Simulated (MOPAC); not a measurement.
# Run report: CH7BSi (charge +1), geometry relaxation

System: CH7BSi, charge +1, multiplicity 2.
Method: PM6, unrestricted (MOPAC 23.2.5).

The geometry was optimised with PM6.

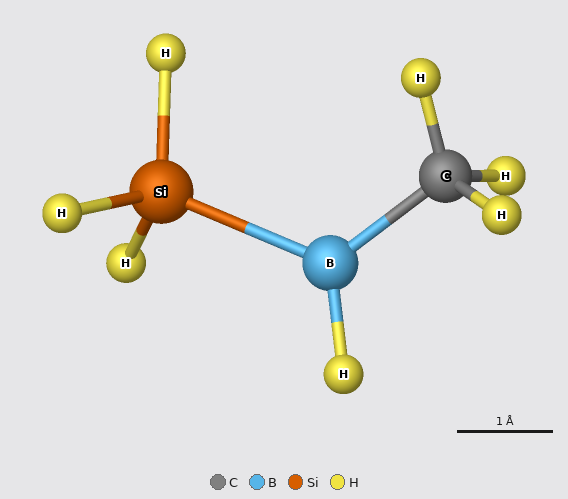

**Figure 1.** The starting structure (ball-and-stick view, seen at a tilt).

### Input (input.mop)
```
PM6 CHARGE=1 UHF DOUBLET CYCLES=300 GNORM=0.05 DISP AUX(PRECISION=6) THREADS=1
PM6 optimise

C -1.107466 1 0.950414 1 -0.579843 1
B 0.112687 1 -0.004153 1 -0.726733 1
Si 1.024454 1 -0.884574 1 0.900913 1
H -1.999770 1 0.320794 1 -0.712623 1
H -1.117220 1 1.708890 1 -1.366113 1
H -1.186854 1 1.444043 1 0.389303 1
H 0.501009 1 -0.228531 1 -1.828149 1
H 1.118911 1 -2.356476 1 0.661937 1
H 0.307171 1 -0.658739 1 2.189968 1
H 2.401723 1 -0.313333 1 1.008526 1
```

Machine: 1 thread of Arm Neoverse V2, 24 GiB of memory available, shared host.

Launch command:
```bash
mopac input.mop
```

### What the program printed
```
MOPAC v23.2.5
PM6 CALCULATION RESULTS

 *  PM6        - The PM6 Hamiltonian to be used
 *  DOUBLET    - SPIN STATE DEFINED AS A DOUBLET
 *  UHF        - UNRESTRICTED HARTREE-FOCK CALCULATION
 *
 *
 *
 *                 CHARGE ON SYSTEM = +1
 *
 *
 *
 *  THREADS=1  - MULTI-THREADING NOT USED
 *  CYCLES=    - DO A MAXIMUM OF 300 STEPS
 *  GNORM      - EXIT WHEN GRADIENT NORM DROPS BELOW 0.050
 *  AUX        - OUTPUT AUXILIARY INFORMATION
 *  DISP       - PRINT DISPERSION AND HYDROGEN BOND ENERGIES
PM6 CHARGE=1 UHF DOUBLET CYCLES=300 GNORM=0.05 DISP AUX(PRECISION=6) THREADS=1
 PM6 optimise

   ATOM   CHEMICAL          X               Y               Z
  NUMBER   SYMBOL      (ANGSTROMS)     (ANGSTROMS)     (ANGSTROMS)

     1       C         -1.10746600  *   0.95041400  *  -0.57984300  *
     2       B          0.11268700  *  -0.00415300  *  -0.72673300  *
     3      Si          1.02445400  *  -0.88457400  *   0.90091300  *
     4       H         -1.99977000  *   0.32079400  *  -0.71262300  *
     5       H         -1.11722000  *   1.70889000  *  -1.36611300  *
     6       H         -1.18685400  *   1.44404300  *   0.38930300  *
     7       H          0.50100900  *  -0.22853100  *  -1.82814900  *
     8       H          1.11891100  *  -2.35647600  *   0.66193700  *
     9       H          0.30717100  *  -0.65873900  *   2.18996800  *
    10       H          2.40172300  *  -0.31333300  *   1.00852600  *

          CARTESIAN COORDINATES

    NO.       ATOM           X           Y           Z

     1         C         -1.1075      0.9504     -0.5798
     2         B          0.1127     -0.0042     -0.7267
     3        Si          1.0245     -0.8846      0.9009
     4         H         -1.9998      0.3208     -0.7126
     5         H         -1.1172      1.7089     -1.3661
     6         H         -1.1869      1.4440      0.3893
     7         H          0.5010     -0.2285     -1.8281
     8         H          1.1189     -2.3565      0.6619
     9         H          0.3072     -0.6587      2.1900
    10         H          2.4017     -0.3133      1.0085

           Empirical Formula: C H7 B Si  =    10 atoms

      MOLECULAR POINT GROUP   :   C1

 DOUBLET STATE CALCULATION

          UHF CALCULATION, NO. OF ALPHA ELECTRONS =    9
                           NO. OF BETA  ELECTRONS =    8

          Geometry optimization using EF

          DIAGONAL MATRIX USED AS START HESSIAN
```

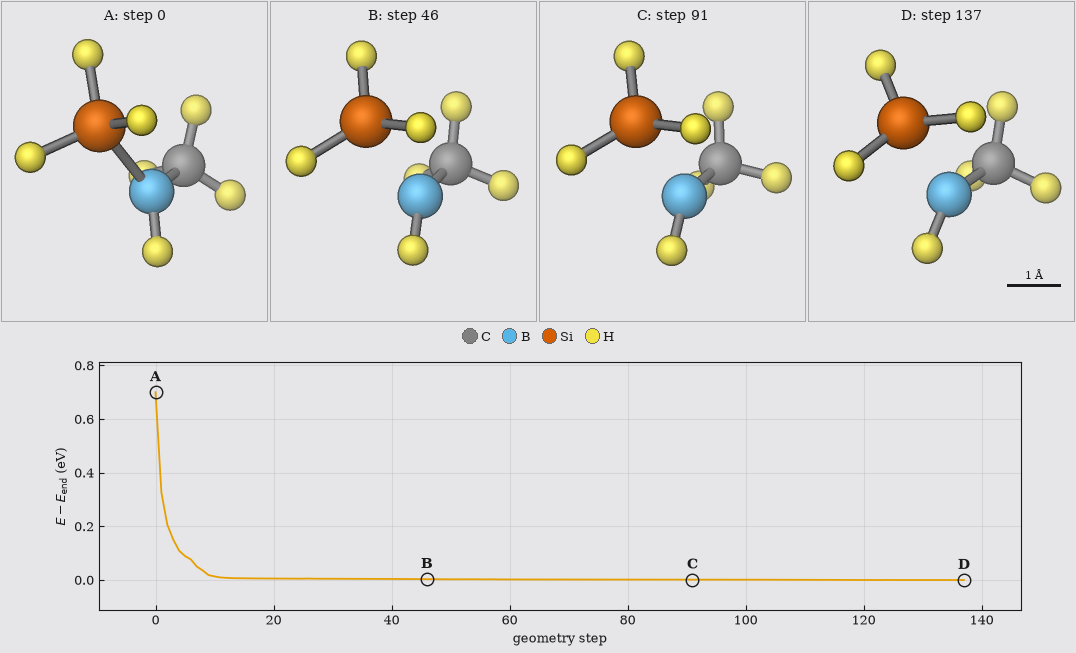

**Figure 2.** Frames of the relaxation (ball-and-stick view, seen at a tilt) above the curves, on which the letters mark them (steps are counted from 0).

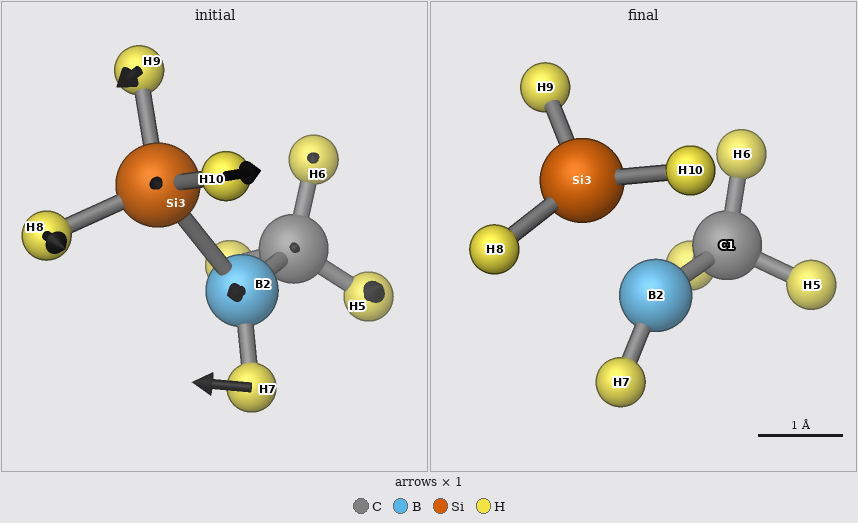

**Figure 3.** Before (left) and after (right) the relaxation, at one scale (ball-and-stick view, seen at a tilt). The black arrows give the displacements, at true length. The largest move after the best rigid fit is that of H7, 0.72 Å. Largest moves by element: H 0.72 Å, B 0.27 Å, Si 0.14 Å, C 0.09 Å. Among the contacts that change: B2–Si3 2.063 → 2.283 Å, C1–B2 1.556 → 1.506 Å, Si3–H8 1.494 → 1.472 Å, Si3–H10 1.495 → 1.476 Å. Among the angles that change: C1–B2–H7 117.3° → 142.0°, H9–Si3–H10 108.8° → 118.7°, H8–Si3–H9 108.5° → 117.2°. Over 137 geometry steps the energy falls by 0.700 eV. The largest force component goes from 2.3 to 0.00054 eV/Å. (Atoms are counted from 1 in the order of the input.)

```
 CYCLE:     1 TIME:   0.008 TIME LEFT:  2.00D  GRAD.:   123.096 HEAT:  246.5219
 CYCLE:     2 TIME:   0.000 TIME LEFT:  2.00D  GRAD.:    80.984 HEAT:  237.9003
 CYCLE:     3 TIME:   0.008 TIME LEFT:  2.00D  GRAD.:    70.762 HEAT:  235.1332
 CYCLE:     4 TIME:   0.000 TIME LEFT:  2.00D  GRAD.:    50.883 HEAT:  233.8620
 CYCLE:     5 TIME:   0.008 TIME LEFT:  2.00D  GRAD.:    28.827 HEAT:  232.9004
 CYCLE:     6 TIME:   0.000 TIME LEFT:  2.00D  GRAD.:    33.634 HEAT:  232.4382
 CYCLE:     7 TIME:   0.008 TIME LEFT:  2.00D  GRAD.:    32.834 HEAT:  232.1425
 CYCLE:     8 TIME:   0.000 TIME LEFT:  2.00D  GRAD.:    14.683 HEAT:  231.5348
 CYCLE:     9 TIME:   0.000 TIME LEFT:  2.00D  GRAD.:     9.300 HEAT:  231.1984
 CYCLE:    10 TIME:   0.008 TIME LEFT:  2.00D  GRAD.:    10.871 HEAT:  230.7979
[... 118 lines of further cycles ...]
 CYCLE:   129 TIME:   0.000 TIME LEFT:  2.00D  GRAD.:     0.206 HEAT:  230.3760
 CYCLE:   130 TIME:   0.008 TIME LEFT:  2.00D  GRAD.:     0.123 HEAT:  230.3759
 CYCLE:   131 TIME:   0.000 TIME LEFT:  2.00D  GRAD.:     0.372 HEAT:  230.3759
 CYCLE:   132 TIME:   0.008 TIME LEFT:  2.00D  GRAD.:     0.359 HEAT:  230.3758
 CYCLE:   133 TIME:   0.000 TIME LEFT:  2.00D  GRAD.:     0.512 HEAT:  230.3759
 CYCLE:   134 TIME:   0.000 TIME LEFT:  2.00D  GRAD.:     0.083 HEAT:  230.3757
 CYCLE:   135 TIME:   0.008 TIME LEFT:  2.00D  GRAD.:     0.106 HEAT:  230.3757
 CYCLE:   136 TIME:   0.000 TIME LEFT:  2.00D  GRAD.:     0.058 HEAT:  230.3756
 CYCLE:   137 TIME:   0.000 TIME LEFT:  2.00D  GRAD.:     0.069 HEAT:  230.3756
 CYCLE:   138 TIME:   0.008 TIME LEFT:  2.00D  GRAD.:     0.031 HEAT:  230.3756

     GRADIENT =  0.03118 IS LESS THAN CUTOFF =  0.05000

 -------------------------------------------------------------------------------
 PM6 CHARGE=1 UHF DOUBLET CYCLES=300 GNORM=0.05 DISP AUX(PRECISION=6) THREADS=1
 PM6 optimise

     GEOMETRY OPTIMISED USING EIGENVECTOR FOLLOWING (EF).
     SCF FIELD WAS ACHIEVED

                              PM6 CALCULATION

          FINAL HEAT OF FORMATION =        230.37562 KCAL/MOL =     963.89158 KJ/MOL

          TOTAL ENERGY            =      -7741.79343 KCAL/MOL = ELECTRONIC ENERGY + CORE-CORE REPULSION
          ENERGY OF ATOMS         =       7972.16904 KCAL/MOL
                              SUM =        230.37562 KCAL/MOL
          DISPERSION ENERGY       =          0.00000 KCAL/MOL
                              SUM =        230.37562 KCAL/MOL = FINAL HEAT OF FORMATION

          TOTAL ENERGY            =       -335.71594 EV
          ELECTRONIC ENERGY       =      -1085.00530 EV
          CORE-CORE REPULSION     =        749.28936 EV
          COSMO AREA              =        120.05 SQUARE ANGSTROMS
          COSMO VOLUME            =        108.96 CUBIC ANGSTROMS

          GRADIENT NORM           =          0.03118          =       0.00986 PER ATOM
          IONIZATION POTENTIAL    =         13.289609 EV
          ALPHA SOMO LUMO (EV)    =        -13.290 -5.306
          BETA  SOMO LUMO (EV)    =        -16.301 -6.950
          NO. OF ALPHA ELECTRONS  =          9
          NO. OF BETA  ELECTRONS  =          8
          MOLECULAR WEIGHT        =         57.9618         POINT GROUP:  C1

          MOLECULAR DIMENSIONS (Angstroms)

            Atom       Atom       Distance
            H     8    H     5     5.03948
            H     9    H     7     3.44597
            H    10    H     4     3.36904

          SCF CALCULATIONS        =        152

          WALL-CLOCK TIME         =      0.461 SECONDS
          COMPUTATION TIME        =      0.318 SECONDS

   ATOM   CHEMICAL          X               Y               Z
  NUMBER   SYMBOL      (ANGSTROMS)     (ANGSTROMS)     (ANGSTROMS)

     1       C         -1.04923261  *   1.01679957  *  -0.57217611  *
     2       B         -0.08641044  *  -0.11894653  *  -0.79530873  *
     3      Si          1.10764972  *  -0.92007076  *   0.97837911  *
     4       H         -2.06717909  *   0.71025872  *  -0.89141313  *
     5       H         -0.77494887  *   1.87248632  *  -1.22389949  *
     6       H         -1.15455417  *   1.42365159  *   0.44448992  *
     7       H          0.34995547  *  -0.81993983  *  -1.64383274  *
     8       H          1.61554444  *  -2.21606324  *   0.49821337  *
     9       H          0.03376606  *  -0.94826709  *   1.98747249  *
    10       H          2.03422246  *   0.22867487  *   0.96100824  *

                             CARTESIAN COORDINATES

   1    C       -1.049232610     1.016799571    -0.572176111
   2    B       -0.086410438    -0.118946531    -0.795308726
   3   Si        1.107649723    -0.920070757     0.978379110
   4    H       -2.067179088     0.710258716    -0.891413128
   5    H       -0.774948866     1.872486324    -1.223899487
   6    H       -1.154554171     1.423651589     0.444489919
   7    H        0.349955469    -0.819939828    -1.643832740
   8    H        1.615544435    -2.216063240     0.498213367
   9    H        0.033766064    -0.948267093     1.987472488
  10    H        2.034222460     0.228674875     0.961008235

           Empirical Formula: C H7 B Si  =    10 atoms

      MOLECULAR POINT GROUP   :   C1

          ALPHA EIGENVALUES
 -29.78577 -23.66640 -21.01108 -18.78743 -18.65171 -17.73646 -16.67251 -16.43312
 -13.28961  -5.30551  -5.02964  -3.96640  -3.79240  -3.69745  -3.42075  -3.34297
  -2.06486  -1.07550  -0.21762  -0.13992   0.21037   0.86544   1.00819   2.15738

           BETA EIGENVALUES
 -29.68972 -23.26407 -20.45500 -18.61842 -18.47896 -17.49644 -16.49994 -16.30107
  -6.95014  -4.95303  -4.80298  -3.83071  -3.66574  -3.63022  -3.32771  -3.25355
  -1.80085  -0.89792  -0.11678  -0.07965   0.63975   0.90196   1.05919   2.20002

              NET ATOMIC CHARGES AND DIPOLE CONTRIBUTIONS

  ATOM NO.   TYPE          CHARGE      No. of ELECS.   s-Pop       p-Pop       d-Pop
    1          C          -0.699504        4.6995     1.10370     3.59581
    2          B           0.365969        2.6340     1.16237     1.47166
    3         Si           0.622451        3.3775     1.23859     1.70976     0.42920
    4          H           0.237516        0.7625     0.76248
    5          H           0.237500        0.7625     0.76250
    6          H           0.219798        0.7802     0.78020
    7          H           0.081772        0.9182     0.91823
    8          H          -0.022636        1.0226     1.02264
    9          H          -0.021765        1.0218     1.02176
   10          H          -0.021102        1.0211     1.02110
 DIPOLE           X         Y         Z       TOTAL
 POINT-CHG.     0.517    -0.717    -0.505     1.018
 HYBRID        -0.229     0.292     0.148     0.399
 SUM            0.287    -0.425    -0.358     0.626

          ATOMIC ORBITAL ELECTRON POPULATIONS

     Atom    s        px        py        pz      x^2-y^2     xz        z^2       yz        xy
    1  C   1.10370   1.18966   1.18241   1.22374
    2  B   1.16237   0.37290   0.48371   0.61505
    3 Si   1.23859   0.58418   0.68620   0.43938   0.07753   0.11524   0.05592   0.04553   0.13498
    4  H   0.76248
    5  H   0.76250
    6  H   0.78020
    7  H   0.91823
    8  H   1.02264
    9  H   1.02176
   10  H   1.02110

                    (SZ)    =    0.500000
                    (S**2)  =    0.751513

          ATOMIC ORBITAL SPIN POPULATIONS

    Atom   Total    s     px     py     pz   x^2-y^2  xz     z^2    yz     xy
         Atomic
    1  C  0.0224  0.001  0.009  0.002  0.010
    2  B  0.4872  0.029  0.061  0.018  0.379
    3 Si  0.3072  0.011  0.063  0.009  0.134  0.000  0.051  0.012  0.014  0.013
    4  H  0.0062  0.006
    5  H  0.0082  0.008
    6  H  0.0169  0.017
    7  H  0.0910  0.091
    8  H  0.0079  0.008
    9  H  0.0258  0.026
   10  H  0.0272  0.027

 *                    *
 * JOB ENDED NORMALLY *
 *                    *

 TOTAL JOB TIME:             0.47 SECONDS

 == MOPAC DONE ==
```

### Trajectory as extended XYZ (Å, eV, eV/Å), 10 of the 138 frames kept, from step=0 to step=137
```
10
Properties=species:S:1:pos:R:3:forces:R:3 step=0 energy=10.69020
C    -1.1075    0.9504   -0.5798    1.2655  -1.4086   0.8865
B     0.1127   -0.0042   -0.7267   -2.1121   1.9973  -1.7871
Si    1.0245   -0.8846    0.9009    1.5082  -1.3937   2.3190
H    -1.9998    0.3208   -0.7126   -0.3024   0.0149  -0.0184
H    -1.1172    1.7089   -1.3661    0.1054   0.2293  -0.1883
H    -1.1869    1.4440    0.3893   -0.2728   0.3470   0.1332
H     0.5010   -0.2285   -1.8281    0.7955  -0.6771   0.1727
H     1.1189   -2.3565    0.6619   -0.3323   0.2996  -0.4965
H     0.3072   -0.6587    2.1900   -0.3137   0.2843  -0.5057
H     2.4017   -0.3133    1.0085   -0.3413   0.3070  -0.5154
10
Properties=species:S:1:pos:R:3:forces:R:3 step=15 energy=9.99628
C    -1.1161    0.9480   -0.5682   -0.0290   0.0050   0.0194
B     0.0580    0.0387   -0.8177    0.0012  -0.0072  -0.0253
Si    1.0887   -0.9349    0.9860   -0.0250  -0.0072   0.0010
H    -2.0618    0.3856   -0.7181    0.0106   0.0214  -0.0088
H    -1.1288    1.7725   -1.3117    0.0134  -0.0220  -0.0103
H    -1.2031    1.4316    0.4167    0.0116  -0.0147   0.0138
H     0.7050   -0.4431   -1.6836   -0.0007   0.0137   0.0070
H     1.0411   -2.3228    0.4926    0.0043  -0.0108   0.0061
H     0.1879   -0.5836    2.0976    0.0090   0.0056  -0.0002
H     2.3541   -0.1899    0.8579    0.0046   0.0162  -0.0027
10
Properties=species:S:1:pos:R:3:forces:R:3 step=30 energy=9.99480
C    -1.1048    0.9391   -0.5568   -0.0126  -0.0057   0.0009
B     0.0593    0.0248   -0.8374    0.0063   0.0043   0.0007
Si    1.0759   -0.9275    0.9864   -0.0040  -0.0008  -0.0024
H    -2.0572    0.4020   -0.7447   -0.0081   0.0067  -0.0098
H    -1.0930    1.7928   -1.2672    0.0102  -0.0076   0.0094
H    -1.1964    1.3771    0.4487    0.0016   0.0026   0.0006
H     0.7063   -0.4351   -1.7133   -0.0067  -0.0060  -0.0019
H     1.0456   -2.3278    0.5266    0.0037   0.0035  -0.0038
H     0.1921   -0.5662    2.1076    0.0007   0.0021  -0.0005
H     2.3213   -0.1558    0.8167    0.0092   0.0009   0.0068
10
Properties=species:S:1:pos:R:3:forces:R:3 step=46 energy=9.99346
C    -1.1029    0.9382   -0.5522   -0.0003   0.0015  -0.0084
B     0.0428    0.0022   -0.8403   -0.0249  -0.0005   0.0014
Si    1.0836   -0.9164    0.9875    0.0081  -0.0113  -0.0066
H    -2.0617    0.4574   -0.8387    0.0125   0.0000  -0.0035
H    -1.0117    1.8372   -1.1979   -0.0003   0.0049   0.0031
H    -1.2441    1.3097    0.4737    0.0055  -0.0041  -0.0014
H     0.6562   -0.4818   -1.7274    0.0030  -0.0027   0.0102
H     1.0742   -2.3211    0.5412   -0.0001  -0.0005  -0.0041
H     0.1899   -0.5611    2.1039    0.0192   0.0094  -0.0041
H     2.3233   -0.1347    0.8078   -0.0226   0.0033   0.0133
10
Properties=species:S:1:pos:R:3:forces:R:3 step=61 energy=9.99200
C    -1.1053    0.9476   -0.5577    0.0035  -0.0061  -0.0020
B     0.0100   -0.0277   -0.8305    0.0014  -0.0009  -0.0012
Si    1.0980   -0.9116    0.9868    0.0029   0.0040  -0.0049
H    -2.0528    0.5516   -0.9797   -0.0001   0.0001   0.0009
H    -0.9112    1.8984   -1.0972    0.0076  -0.0036  -0.0002
H    -1.3241    1.2243    0.4839   -0.0061   0.0059   0.0049
H     0.6029   -0.5541   -1.7078   -0.0035   0.0011   0.0002
H     1.1296   -2.3232    0.5647   -0.0015  -0.0010  -0.0011
H     0.2150   -0.5609    2.1118   -0.0018  -0.0023   0.0040
H     2.3058   -0.0901    0.7774   -0.0025   0.0030  -0.0005
10
Properties=species:S:1:pos:R:3:forces:R:3 step=76 energy=9.99180
C    -1.1033    0.9483   -0.5570    0.0026   0.0030   0.0001
B    -0.0008   -0.0416   -0.8284   -0.0012   0.0010   0.0000
Si    1.1008   -0.9068    0.9863    0.0003  -0.0005   0.0007
H    -2.0438    0.5895   -1.0255   -0.0014   0.0010   0.0004
H    -0.8662    1.9114   -1.0562   -0.0013  -0.0018   0.0007
H    -1.3544    1.1955    0.4851    0.0018   0.0001  -0.0016
H     0.5798   -0.5794   -1.7069   -0.0010  -0.0017  -0.0012
H     1.1481   -2.3192    0.5680    0.0024   0.0003   0.0010
H     0.2222   -0.5661    2.1180   -0.0012  -0.0010  -0.0002
H     2.2939   -0.0674    0.7636   -0.0011  -0.0003   0.0000
10
Properties=species:S:1:pos:R:3:forces:R:3 step=91 energy=9.99155
C    -1.0933    0.9551   -0.5549    0.0035   0.0068   0.0012
B    -0.0180   -0.0631   -0.8304    0.0005  -0.0023   0.0038
Si    1.1010   -0.9034    0.9848    0.0012   0.0000  -0.0009
H    -2.0384    0.6358   -1.0417   -0.0040  -0.0032  -0.0040
H    -0.8199    1.9199   -1.0314   -0.0016   0.0008  -0.0022
H    -1.3502    1.1892    0.4886   -0.0007   0.0040   0.0030
H     0.5366   -0.6270   -1.7091    0.0005  -0.0024  -0.0029
H     1.2211   -2.3123    0.5713    0.0007  -0.0042  -0.0011
H     0.1947   -0.6029    2.1059   -0.0005  -0.0019   0.0025
H     2.2557   -0.0099    0.7701    0.0003   0.0024   0.0005
10
Properties=species:S:1:pos:R:3:forces:R:3 step=107 energy=9.99089
C    -1.0721    0.9945   -0.5666   -0.0146   0.0101  -0.0079
B    -0.0733   -0.1082   -0.7984   -0.0058   0.0204  -0.0066
Si    1.1129   -0.9124    0.9769    0.0011   0.0092   0.0193
H    -2.0374    0.7286   -1.0481    0.0172   0.0028   0.0147
H    -0.7331    1.9244   -1.0706    0.0007  -0.0228   0.0071
H    -1.3102    1.2760    0.4702   -0.0011   0.0007  -0.0086
H     0.4102   -0.7655   -1.6554    0.0034  -0.0113  -0.0116
H     1.4728   -2.2749    0.5508   -0.0013  -0.0027  -0.0081
H     0.1129   -0.7845    2.0521    0.0076  -0.0022  -0.0025
H     2.1301    0.1483    0.8313   -0.0072  -0.0042   0.0041
10
Properties=species:S:1:pos:R:3:forces:R:3 step=122 energy=9.99013
C    -1.0509    1.0137   -0.5709   -0.0120   0.0306   0.0135
B    -0.0833   -0.1172   -0.7968    0.0006  -0.0029  -0.0046
Si    1.1062   -0.9197    0.9787   -0.0046  -0.0012  -0.0029
H    -2.0670    0.7073   -0.8995    0.0244   0.0093   0.0116
H    -0.7729    1.8754   -1.2150   -0.0126  -0.0219   0.0160
H    -1.1626    1.4133    0.4496   -0.0012  -0.0128  -0.0394
H     0.3610   -0.8094   -1.6484   -0.0010  -0.0018   0.0016
H     1.6014   -2.2217    0.5032    0.0007  -0.0099  -0.0020
H     0.0407   -0.9326    1.9964   -0.0036  -0.0012   0.0036
H     2.0398    0.2218    0.9449    0.0092   0.0118   0.0026
10
Properties=species:S:1:pos:R:3:forces:R:3 step=137 energy=9.99003
C    -1.0492    1.0168   -0.5722    0.0000   0.0003   0.0000
B    -0.0864   -0.1189   -0.7953    0.0002   0.0004   0.0002
Si    1.1077   -0.9201    0.9784    0.0002  -0.0002  -0.0003
H    -2.0672    0.7103   -0.8914   -0.0001   0.0002   0.0002
H    -0.7749    1.8725   -1.2239    0.0001  -0.0003  -0.0001
H    -1.1546    1.4237    0.4445    0.0004   0.0003  -0.0003
H     0.3500   -0.8199   -1.6438   -0.0004  -0.0005  -0.0001
H     1.6155   -2.2161    0.4982    0.0000   0.0000   0.0002
H     0.0338   -0.9483    1.9875   -0.0004  -0.0001   0.0004
H     2.0342    0.2287    0.9610    0.0001   0.0001  -0.0001
```

### Summary

| quantity | value |
| --- | --- |
| outcome | converged |
| total energy | −12.337333 hartree |
| dispersion energy | 0.000000 hartree |
| heat of formation | 230.38 kcal/mol |
| basis functions | 24 |
| largest force | 0.001 eV/Å |
| ⟨S²⟩ | 0.752 |
| peak memory | 0.073 GiB |

### Notes

MOPAC's energies along a path are heats of formation.
